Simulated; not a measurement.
# Layer-resolved density of states of H/Mg(0001)

The density of states of H/Mg(0001), projected onto the atoms of each layer (PBE, 6 × 6 k-points in the plane). Symbols along the top name the layers, the dashed line is the Fermi level. The brightest or darkest 1 % of values share one colour.

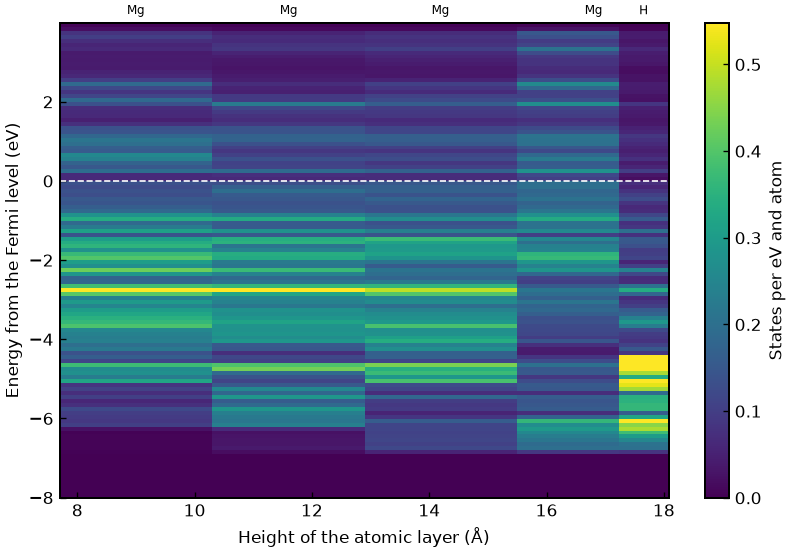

The filled H states in this window gather around −4.8 eV: 42 % of them lie within 0.75 eV of it. Within 1 eV of the Fermi level the Mg layer at 16.8 Å has the most states, 0.19 per eV and atom, and the H layer at 17.7 Å the fewest, 0.07. There is one H atom to 17.8 Å² of surface. H sits on the upper face alone, in fcc hollows; whether it would rather sit elsewhere isn't told here. The lower face is bare.

Values given without a source come from calculations.

Run time: 1.7 min on 4 threads of Arm Neoverse V1, shared host (relaxation of atoms and DOS, PBE, Mg8H, 18 atoms, k-mesh 6×6×1, cutoff 420 eV).
